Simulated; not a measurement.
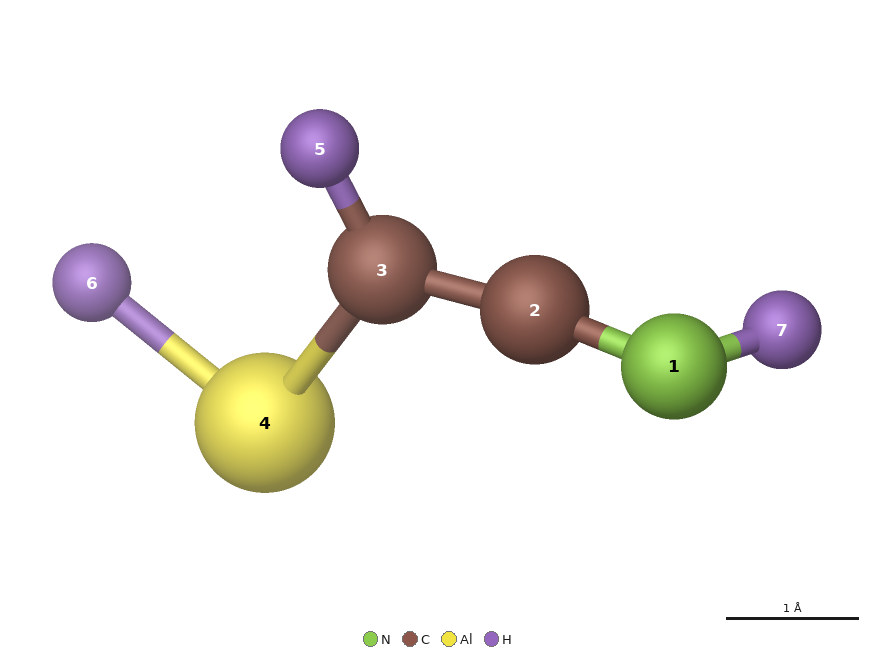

Numbered structure. The species has charge −1 and is a spin singlet. Computed geometry: PBE0-D4/def2-TZVPD optimisation. No frequency run is at hand to confirm it as a minimum.

What is the geometry at C3?

C3 has 3 neighbours (C2 at 1.29, Al4 at 2.07, H5 at 1.09 Å); the arrangement is trigonal planar.

Describe the coordination of atom 1.

N1 has 2 neighbours (C2 at 1.24, H7 at 1.02 Å); the arrangement is bent.

Describe the coordination of atom 2.

C2 has 2 neighbours (N1 at 1.24, C3 at 1.29 Å); the arrangement is linear.

Describe the coordination of atom 4.

Al4 has 2 neighbours (C3 at 2.07, H6 at 1.70 Å); the arrangement is bent.

Run time: the PBE0-D4/def2-TZVPD run behind this (7 atoms in its input) took 41 s of wall time on 2 threads of Arm Neoverse V1. The host was shared with other jobs. The program was a development build.
